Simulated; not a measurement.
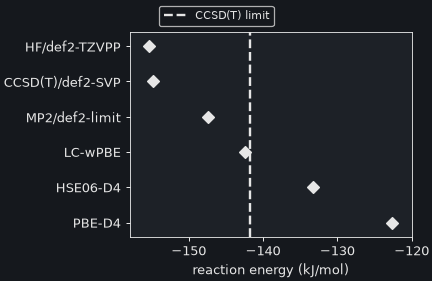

Electronic reaction energy of SnSiH₆O₂ (O[SiH2][SnH2][OH]) + CH₅GaS (S[CH2][GaH2]) → CH₇GaOSi (O[SiH2][CH2][GaH2]) + SnH₄SO ([OH][SnH2][SH]) (SMILES in brackets) at several levels (functionals in def2-TZVPP unless a basis is named), isolated molecules at PBE0-D4 triple-zeta geometries, minima by their frequencies, no zero-point or thermal terms. The line is frozen-core CCSD(T) at the basis limit (MP2 extrapolated from triple and quadruple zeta, plus CCSD(T) less MP2 in a smaller set). No dispersion term is added to LC-wPBE. The distance of CCSD(T)/def2-SVP to the limit includes basis error. Core potentials past Kr.

What do zero-point energy and temperature add?

Zero-point change 0.3 kJ/mol; at 298.15 K and 1 bar the CCSD(T) limit plus thermal terms gives an enthalpy of reaction of −142.7 and a free energy of −137.7 kJ/mol (harmonic PBE0-D4 modes, ideal gas).

Which level comes closest to the line (CCSD(T) limit), and which misses most?

Closest LC-wPBE (−142.5 kJ/mol), against −141.8 kJ/mol; farthest PBE-D4 (−122.6 kJ/mol).

Note: no scalar relativity up to krypton; outer-core shells are correlated without core-valence functions, which makes the correlated values less sure; spin-orbit coupling is left out, and with Sn it can shift these values; one conformer of each flexible molecule.
